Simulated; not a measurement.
AlNH₄OF₂: geometry relaxation

System: AlNH₄OF₂.
Method: RHF/6-31G*.

The input holds or restrains some coordinates. It belongs to a series of runs on one base structure; here: pulled along the bonds that form and break, towards end B. Figures and captions count atoms from 1; the log counts them from 0 in places.

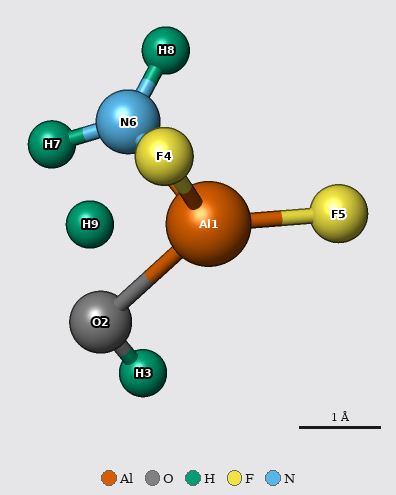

**Figure 1.** The structure as given in the input (ball-and-stick view, seen at a tilt; atoms are numbered from 1 in the order of the input). Sticks mark near contacts.

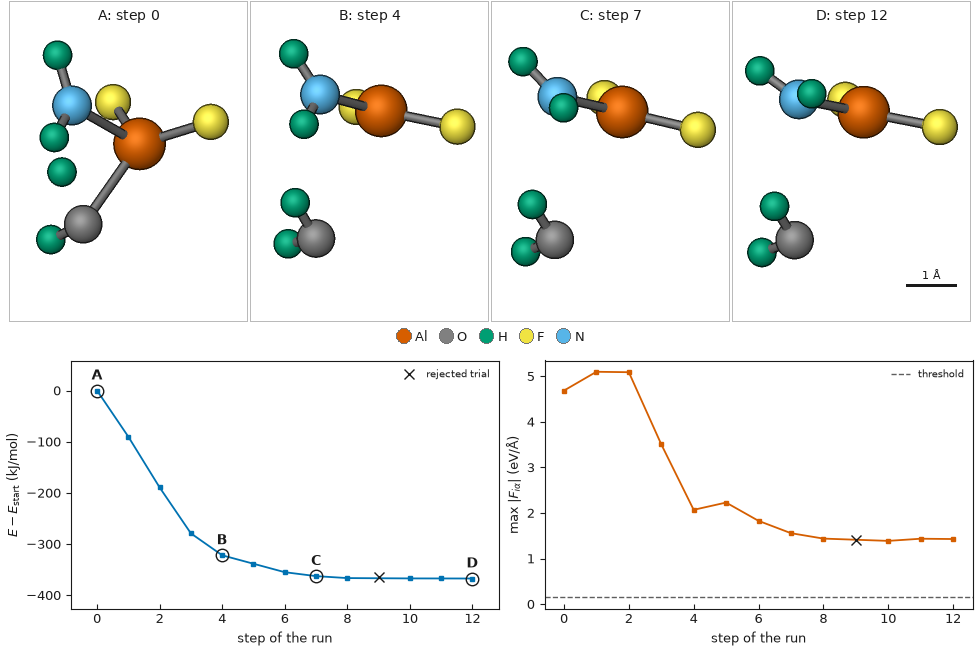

**Figure 2.** Frames of the restrained relaxation (ball-and-stick view, seen at a tilt) above the curves, on which the letters mark them (the first geometry is step 0 here and step 1 in the log).

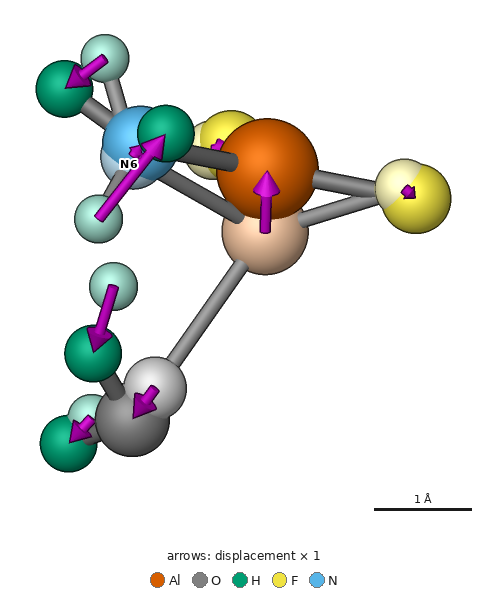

**Figure 3.** Start (faint) and end (solid) with the displacements as pink arrows, at true length (ball-and-stick view, seen at a tilt). The two geometries are laid on each other by the best rigid fit. The energy falls by 367.3 kJ/mol in 12 geometry steps. Largest force component: 4.7 eV/Å at the start, 1.4 eV/Å at the end. The line search rejected the trial step at point 9 (counted from 0) and went back. The atom that moves furthest after the best rigid fit is H7 (1.15 Å). By element the largest moves are H 1.15 Å, Al 0.71 Å, O 0.42 Å, F 0.22 Å, N 0.15 Å. Distances before and after: Al1–O2 2.130 → 2.963 Å, O2–H9 1.332 → 0.975 Å, Al1–N6 2.220 → 1.863 Å, Al1–F4 1.690 → 1.628 Å. New bonds form: O2–H9 (1.33 → 0.97 Å). Bonds break: Al1–O2 (2.13 → 2.96 Å). Among the angles that change: F4–Al1–N6 96.8° → 120.8°, F5–Al1–N6 101.3° → 119.0°, H7–N6–H8 120.0° → 109.6°. (Atoms are counted from 1 in the order of the input.)

These pictures come from the run below.

Input file:
```yaml
crystal:
  periodic: [false, false, false]
  atoms:
    - { symbol: Al, position_ang: [0.0, 0.0, 0.0] }
    - { symbol: O, position_ang: [0.0, 0.0, 2.13] }
    - { symbol: H, position_ang: [-0.9095, -0.2814, 2.4671] }
    - { symbol: F, position_ang: [1.4635, 0.0, -0.845] }
    - { symbol: F, position_ang: [-1.4635, 0.0, -0.845] }
    - { symbol: "N", position_ang: [0.0995, 2.1044, 0.7] }
    - { symbol: H, position_ang: [0.493, 2.3259, 1.659] }
    - { symbol: H, position_ang: [-0.2465, 2.8877, 0.0753] }
    - { symbol: H, position_ang: [0.0609, 1.2889, 1.7979] }
basis:
  gaussian: { orbitals: "6-31G*" }
hamiltonian:
  xc: hf
relax:
  f_tol: 0.15
  max_steps: 25
  restrain:
    - { distance: [0, 5], at: 1.92, k: 30.0 }
    - { distance: [8, 1], at: 1.01, k: 30.0 }
    - { distance: [0, 1], at: 2.98, k: 30.0 }
    - { distance: [8, 5], at: 2.26, k: 30.0 }
```

Run as:
```bash
dft run input.yaml --threads 1 --pin off --max-ram 2048MiB --backend cpu --events-out ev --progress --plain --runs-dir out
```

Output:
```
The last accepted step is kept in [file] (removed where the run ends without a failure and the disk answers)
Engine: dft, aarch64-unknown-linux-gnu
Functional definition: HF
  exchange = exact_x
  correlation = 0
868 factors; integrals over basis functions are off by at most 7.5e-4 eV
mean field evaluation 1: about -15572.8947 eV, gradient 5.1e1 eV
mean field evaluation 2: about -15572.9377 eV, gradient 5.1e1 eV
mean field evaluation 4: about -15577.6377 eV, gradient 2.6e0 eV
mean field evaluation 8: about -15577.6679 eV, gradient 8.2e-2 eV
mean field -15577.66791227 eV, -572.4687368532 hartree, gradient 1.5e-5 eV, S^2 0.000000; 0 other end points of the search recorded, 0 dependent functions left out
the calculation of the forces begins
reference -15577.66791227 eV, -572.4687368532 hartree; 25, 25 occupied and 62, 62 virtual orbitals, 868 factors
relax step   1: F+E_penalty+E_count = -15577.66791227 eV  Δ(F+E_penalty+E_count) = +0.000e0 eV  max|allowed force component| = 4.685e0 eV/Å  E_restraint = 25.67668860 eV  max|allowed force component, restraints' pulls added| = 2.831e1 eV/Å  Δτ_max = 0.0000 Å  (34 SCF iters, accepted)
  distance Al 0 - N 5 = 2.2200 Å
  distance H 8 - O 1 = 1.3324 Å
  distance Al 0 - O 1 = 2.1300 Å
  distance H 8 - N 5 = 1.3682 Å
these checks for a lower state are left out or cut short: starts, cluster_reference, orbital_swaps, neighbouring_geometries, increment
868 factors; integrals over basis functions are off by at most 5.6e-4 eV
mean field evaluation 16: about -15578.6027 eV, gradient 3.3e-3 eV
mean field -15578.60270666 eV, -572.5030899136 hartree, gradient 2.9e-5 eV, S^2 0.000000; 0 other end points of the search recorded, 0 dependent functions left out
[... from here on the field's lines of each further geometry are left out, up to the last ...]
relax step   2: F+E_penalty+E_count = -15578.60270666 eV  Δ(F+E_penalty+E_count) = -9.348e-1 eV  max|allowed force component| = 5.097e0 eV/Å  E_restraint = 12.00564844 eV  max|allowed force component, restraints' pulls added| = 2.008e1 eV/Å  Δτ_max = 0.1987 Å  (31 SCF iters, accepted)
relax step   3: F+E_penalty+E_count = -15579.63022277 eV  Δ(F+E_penalty+E_count) = -1.028e0 eV  max|allowed force component| = 5.088e0 eV/Å  E_restraint = 4.25592542 eV  max|allowed force component, restraints' pulls added| = 9.691e0 eV/Å  Δτ_max = 0.1948 Å  (32 SCF iters, accepted)
relax step   4: F+E_penalty+E_count = -15580.56094688 eV  Δ(F+E_penalty+E_count) = -9.307e-1 eV  max|allowed force component| = 3.507e0 eV/Å  E_restraint = 0.64733642 eV  max|allowed force component, restraints' pulls added| = 4.145e0 eV/Å  Δτ_max = 0.1947 Å  (31 SCF iters, accepted)
relax step   5: F+E_penalty+E_count = -15581.00518299 eV  Δ(F+E_penalty+E_count) = -4.442e-1 eV  max|allowed force component| = 2.069e0 eV/Å  E_restraint = 0.06861375 eV  max|allowed force component, restraints' pulls added| = 7.621e-1 eV/Å  Δτ_max = 0.1957 Å  (30 SCF iters, accepted)
relax step   6: F+E_penalty+E_count = -15581.17612803 eV  Δ(F+E_penalty+E_count) = -1.709e-1 eV  max|allowed force component| = 2.228e0 eV/Å  E_restraint = 0.07790851 eV  max|allowed force component, restraints' pulls added| = 1.398e0 eV/Å  Δτ_max = 0.1947 Å  (31 SCF iters, accepted)
relax step   7: F+E_penalty+E_count = -15581.34730840 eV  Δ(F+E_penalty+E_count) = -1.712e-1 eV  max|allowed force component| = 1.827e0 eV/Å  E_restraint = 0.08039646 eV  max|allowed force component, restraints' pulls added| = 8.055e-1 eV/Å  Δτ_max = 0.2000 Å  (30 SCF iters, accepted)
relax step   8: F+E_penalty+E_count = -15581.42695908 eV  Δ(F+E_penalty+E_count) = -7.965e-2 eV  max|allowed force component| = 1.557e0 eV/Å  E_restraint = 0.07265551 eV  max|allowed force component, restraints' pulls added| = 4.018e-1 eV/Å  Δτ_max = 0.2000 Å  (31 SCF iters, accepted)
relax step   9: F+E_penalty+E_count = -15581.46652773 eV  Δ(F+E_penalty+E_count) = -3.957e-2 eV  max|allowed force component| = 1.438e0 eV/Å  E_restraint = 0.07046080 eV  max|allowed force component, restraints' pulls added| = 9.180e-2 eV/Å  Δτ_max = 0.2000 Å  (31 SCF iters, accepted)
relax step  10: F+E_penalty+E_count = -15581.43996106 eV  Δ(F+E_penalty+E_count) = +2.657e-2 eV  max|allowed force component| = 1.398e0 eV/Å  E_restraint = 0.06444723 eV  max|allowed force component, restraints' pulls added| = 1.057e0 eV/Å  Δτ_max = 0.1903 Å  (31 SCF iters, rejected (line search))
relax step  11: F+E_penalty+E_count = -15581.47333935 eV  Δ(F+E_penalty+E_count) = -6.812e-3 eV  max|allowed force component| = 1.388e0 eV/Å  E_restraint = 0.07158578 eV  max|allowed force component, restraints' pulls added| = 3.075e-1 eV/Å  Δτ_max = 0.0924 Å  (31 SCF iters, accepted)
relax step  12: F+E_penalty+E_count = -15581.47414130 eV  Δ(F+E_penalty+E_count) = -8.020e-4 eV  max|allowed force component| = 1.435e0 eV/Å  E_restraint = 0.07069528 eV  max|allowed force component, restraints' pulls added| = 1.602e-1 eV/Å  Δτ_max = 0.0653 Å  (31 SCF iters, accepted)
the calculation of the forces begins
reference -15581.47522295 eV, -572.6086529403 hartree; 25, 25 occupied and 62, 62 virtual orbitals, 868 factors
relax step  13: F+E_penalty+E_count = -15581.47522295 eV  Δ(F+E_penalty+E_count) = -1.082e-3 eV  max|allowed force component| = 1.428e0 eV/Å  E_restraint = 0.07160290 eV  max|allowed force component, restraints' pulls added| = 3.483e-2 eV/Å  Δτ_max = 0.0473 Å  (31 SCF iters, accepted)
  distance Al 0 - N 5 = 1.8631 Å
  distance H 8 - O 1 = 0.9748 Å
  distance Al 0 - O 1 = 2.9631 Å
  distance H 8 - N 5 = 2.2624 Å
868 factors; integrals over basis functions are off by at most 3.5e-4 eV
mean field -15581.47522295 eV, -572.6086529403 hartree, gradient 2.8e-5 eV, S^2 0.000000; 1 other end points of the search recorded, 0 dependent functions left out
the calculation of the forces begins
reference -15581.47522295 eV, -572.6086529403 hartree; 25, 25 occupied and 62, 62 virtual orbitals, 868 factors
Total energy: -15581.47522295 eV, -572.6086529403 hartree
Atom 0 at     0.138122     0.561974    -0.393492 Å, force    -0.054707     1.336019     1.381940 eV/Å
Atom 1 at    -0.206347    -0.154058     2.461103 Å, force     0.092740     1.182074    -0.604457 eV/Å
Atom 2 at    -1.074373    -0.348825     2.789528 Å, force    -0.006460    -0.018259    -0.013310 eV/Å
Atom 3 at     1.527499    -0.158671    -0.842439 Å, force     0.003500    -0.003580    -0.000264 eV/Å
Atom 4 at    -1.286721    -0.020874    -0.930617 Å, force     0.001829     0.004097    -0.015578 eV/Å
Atom 5 at     0.157779     2.160978     0.562447 Å, force    -0.042524    -1.428349    -0.945003 eV/Å
Atom 6 at     1.012907     2.667756     0.668820 Å, force     0.023818     0.011426     0.002840 eV/Å
Atom 7 at    -0.603806     2.803580     0.473433 Å, force     0.003671    -0.007842     0.003132 eV/Å
Atom 8 at    -0.167661     0.813640     2.350517 Å, force    -0.021865    -1.075586     0.190699 eV/Å
Dipole moment:    -0.286908     0.658622     0.246415 e Å
```

Trajectory as extended XYZ (Å, eV, eV/Å), 13 frames, from step=1 to step=13:
```
9
Properties=species:S:1:pos:R:3:forces:R:3 step=1 energy=-15577.66791
Al    0.0000    0.0000    0.0000    0.7467   4.6851   0.9092
O     0.0000    0.0000    2.1300   -2.0691   0.3229  -2.2424
H    -0.9095   -0.2814    2.4671    2.5009   1.1018  -0.7403
F     1.4635    0.0000   -0.8450   -1.5737  -1.2252   0.9228
F    -1.4635    0.0000   -0.8450    1.4929  -0.8687   1.1350
N     0.0995    2.1044    0.7000    0.4301  -2.0766   0.4854
H     0.4930    2.3259    1.6590    0.6208   2.4775  -2.5295
H    -0.2465    2.8877    0.0753    0.4873  -1.4088   2.6998
H     0.0609    1.2889    1.7979   -2.6360  -3.0080  -0.6400
9
Properties=species:S:1:pos:R:3:forces:R:3 step=2 energy=-15578.60271
Al    0.0079    0.1155   -0.1083    0.6718   5.0974   1.1501
O     0.0010    0.0282    2.2711   -0.6320   2.6483  -3.0882
H    -0.9057   -0.2762    2.4703    1.1251   1.0144   0.0051
F     1.4725   -0.0146   -0.8583   -0.7907  -1.2408   0.3356
F    -1.4683   -0.0101   -0.8528    0.8863  -0.8611   0.6510
N     0.1225    2.1079    0.5992    0.7161  -2.6225   2.1235
H     0.4907    2.3415    1.6081   -0.4768   0.9188  -3.6899
H    -0.2509    2.8917    0.0829    0.0976  -0.1765   0.9793
H     0.0277    1.1417    1.9271   -1.5974  -4.7780   1.5335
9
Properties=species:S:1:pos:R:3:forces:R:3 step=3 energy=-15579.63022
Al    0.0166    0.2254   -0.2146    0.3668   5.0880   1.5259
O     0.0012    0.0526    2.3719   -0.2346   0.8548  -1.9698
H    -0.9025   -0.2651    2.4756    0.5571   0.7576   0.2017
F     1.4758   -0.0303   -0.8631    0.0929  -1.3083  -0.2073
F    -1.4673   -0.0213   -0.8519    0.2939  -0.8507   0.2065
N     0.1438    2.1133    0.5146    1.1439  -2.9620   3.3192
H     0.4772    2.3411    1.5583   -0.8410   0.1042  -4.2344
H    -0.2533    2.9002    0.0799   -0.4370   0.7297  -0.0477
H     0.0061    1.0096    2.0687   -0.9421  -2.4135   1.2058
9
Properties=species:S:1:pos:R:3:forces:R:3 step=4 energy=-15580.56095
Al    0.0303    0.3828   -0.3285    0.3510   3.5068   1.3724
O    -0.0035    0.0219    2.4846   -0.0103  -1.0981  -0.7509
H    -0.9093   -0.2657    2.4919   -0.0050   0.1398   0.2876
F     1.4881   -0.0712   -0.8720   -0.1253  -0.9635  -0.2358
F    -1.4646   -0.0448   -0.8469    0.5142  -0.4441   0.1172
N     0.1775    2.1217    0.4695   -0.1324  -1.5020   1.0048
H     0.4563    2.3340    1.4527   -0.1643  -0.0366  -2.1980
H    -0.2673    2.9266    0.0715   -0.0562  -0.1486   0.1546
H    -0.0102    0.9203    2.2165   -0.3716   0.5463   0.2482
9
Properties=species:S:1:pos:R:3:forces:R:3 step=5 energy=-15581.00518
Al    0.0676    0.5370   -0.4430    0.6565   1.3483   1.8169
O    -0.0280   -0.0635    2.4614   -0.4215   1.3293  -0.7393
H    -0.9454   -0.2990    2.5744    0.2501  -0.0949   0.0705
F     1.4949   -0.1634   -0.8626   -0.7397  -0.0445  -0.1270
F    -1.4122   -0.0842   -0.7910    0.5209   0.0505  -0.1917
N     0.1610    2.1708    0.4504   -0.5319  -2.0690  -1.5155
H     0.5343    2.3727    1.3363    0.7621   0.2249   0.4167
H    -0.3183    2.9574    0.1045   -0.4511   0.6667  -0.1799
H    -0.0564    0.8978    2.3088   -0.0455  -1.4113   0.4492
9
Properties=species:S:1:pos:R:3:forces:R:3 step=6 energy=-15581.17613
Al    0.0925    0.5179   -0.4002    0.1060   2.2284   1.6648
O    -0.0602   -0.0758    2.5048   -0.3420   1.5202  -0.8785
H    -0.9628   -0.3485    2.6349    0.1473  -0.1018   0.0765
F     1.4613   -0.1501   -0.9228    0.4502  -0.5152  -0.2206
F    -1.3500   -0.0758   -0.8344   -0.3006  -0.2579  -0.1904
N     0.1315    2.1670    0.4577   -0.0718  -0.6178   0.0402
H     0.7021    2.4398    1.2637   -0.3491  -0.2353  -1.2952
H    -0.3857    2.9670    0.1102    0.3260  -0.5810   0.3644
H    -0.1313    0.8842    2.3255    0.0341  -1.4396   0.4387
9
Properties=species:S:1:pos:R:3:forces:R:3 step=7 energy=-15581.34731
Al    0.0898    0.5377   -0.4134    0.0430   1.8274   1.5864
O    -0.0669   -0.0590    2.4874   -0.3971   1.3309  -0.6241
H    -0.9440   -0.3729    2.6762    0.1047  -0.1360   0.0636
F     1.4613   -0.1878   -0.8680    0.3319  -0.2891  -0.1082
F    -1.3288   -0.0522   -0.9405   -0.1976  -0.0847  -0.0958
N     0.0987    2.1568    0.4973    0.0734  -0.9942  -0.4071
H     0.8387    2.4634    1.1195   -0.3463  -0.1482  -0.7524
H    -0.4682    2.9363    0.2097    0.2003  -0.2511   0.1811
H    -0.1833    0.9034    2.3712    0.1878  -1.2550   0.1565
9
Properties=species:S:1:pos:R:3:forces:R:3 step=8 energy=-15581.42696
Al    0.1043    0.5524   -0.4060   -0.0271   1.5568   1.4014
O    -0.1039   -0.1026    2.4807   -0.2946   1.2442  -0.6189
H    -0.9807   -0.3713    2.7354    0.1712  -0.0256  -0.0074
F     1.4772   -0.2120   -0.8163    0.1345  -0.0769  -0.0165
F    -1.3119   -0.0164   -0.9755   -0.0626  -0.0036  -0.0224
N     0.1024    2.1691    0.5148    0.1574  -1.2883  -0.6318
H     0.9261    2.5446    0.9590   -0.2940  -0.0894  -0.4018
H    -0.5517    2.8995    0.3037    0.1466  -0.1305   0.0851
H    -0.1644    0.8622    2.3437    0.0686  -1.1867   0.2123
9
Properties=species:S:1:pos:R:3:forces:R:3 step=9 energy=-15581.46653
Al    0.1142    0.5625   -0.4037   -0.0083   1.3841   1.4061
O    -0.1482   -0.1344    2.4656   -0.0223   1.1764  -0.6263
H    -1.0097   -0.3742    2.7821    0.0069  -0.0111   0.0066
F     1.4987   -0.2097   -0.7780   -0.0157   0.0339  -0.0154
F    -1.3005    0.0077   -0.9946   -0.0010   0.0048  -0.0052
N     0.1200    2.1693    0.5398    0.0485  -1.4380  -0.8753
H     0.9832    2.6161    0.7812   -0.0649  -0.0069  -0.0886
H    -0.5956    2.8555    0.4034    0.0433  -0.0484   0.0014
H    -0.1646    0.8327    2.3435    0.0134  -1.0947   0.1966
9
Properties=species:S:1:pos:R:3:forces:R:3 step=10 energy=-15581.43996 accepted=F
Al    0.1511    0.5505   -0.3835    0.1481   1.2542   1.0856
O    -0.2393   -0.1631    2.4713   -0.0158   1.3981  -0.5420
H    -1.1114   -0.3287    2.8168    0.2161   0.0421  -0.1159
F     1.5531   -0.1271   -0.9002   -0.3538   0.1315   0.2006
F    -1.2759   -0.0238   -0.9280    0.0507  -0.0443   0.0308
N     0.1646    2.1500    0.5711    0.7764  -0.7588  -0.8637
H     1.0404    2.6817    0.6119   -1.0571  -0.5024  -0.0076
H    -0.6219    2.7769    0.5121    0.3389  -0.1729   0.0015
H    -0.1633    0.8091    2.3678   -0.1035  -1.3476   0.2108
9
Properties=species:S:1:pos:R:3:forces:R:3 step=11 energy=-15581.47334
Al    0.1252    0.5630   -0.3957    0.0052   1.2911   1.3876
O    -0.1792   -0.1441    2.4648    0.0181   1.1915  -0.6019
H    -1.0475   -0.3672    2.7756    0.0259   0.0077  -0.0064
F     1.5159   -0.1816   -0.8079   -0.0625   0.0456   0.0033
F    -1.2944   -0.0056   -0.9626    0.0122   0.0032  -0.0035
N     0.1383    2.1621    0.5598    0.2788  -1.2352  -0.8979
H     1.0091    2.6488    0.6988   -0.3075  -0.1428  -0.0554
H    -0.6039    2.8243    0.4465    0.0407  -0.0301   0.0038
H    -0.1662    0.8258    2.3603   -0.0108  -1.1309   0.1703
9
Properties=species:S:1:pos:R:3:forces:R:3 step=12 energy=-15581.47414
Al    0.1391    0.5573   -0.3878   -0.1208   1.3709   1.3411
O    -0.2089   -0.1618    2.4645    0.1985   1.1475  -0.6296
H    -1.0896   -0.3214    2.7770   -0.0192   0.0142   0.0003
F     1.5258   -0.1708   -0.8278    0.0481  -0.0266  -0.0024
F    -1.2836   -0.0027   -0.9573    0.0283  -0.0011   0.0260
N     0.1580    2.1566    0.5691   -0.1675  -1.4352  -0.9537
H     1.0016    2.6841    0.6497    0.0847   0.0445   0.0131
H    -0.6225    2.7805    0.4913    0.0756  -0.0424   0.0136
H    -0.1226    0.8036    2.3608   -0.1277  -1.0719   0.1916
9
Properties=species:S:1:pos:R:3:forces:R:3 step=13 energy=-15581.47522
Al    0.1381    0.5620   -0.3935   -0.0547   1.3360   1.3819
O    -0.2063   -0.1541    2.4611    0.0927   1.1821  -0.6045
H    -1.0744   -0.3488    2.7895   -0.0065  -0.0183  -0.0133
F     1.5275   -0.1587   -0.8424    0.0035  -0.0036  -0.0003
F    -1.2867   -0.0209   -0.9306    0.0018   0.0041  -0.0156
N     0.1578    2.1610    0.5624   -0.0425  -1.4283  -0.9450
H     1.0129    2.6678    0.6688    0.0238   0.0114   0.0028
H    -0.6038    2.8036    0.4734    0.0037  -0.0078   0.0031
H    -0.1677    0.8136    2.3505   -0.0219  -1.0756   0.1907
```

Results in brief:

- outcome: converged under the restraints of the input
- total energy: −15581.4752 eV
- mean-field energy: −15581.4752 eV
- largest force (length of the vector) at the end, held atoms and coordinates included: 1.923 eV/Å
- hardware: 1 thread of Arm Neoverse V1, 24 GiB of memory available, shared host
- wall time: 29 s
- peak memory: 0.15 GiB
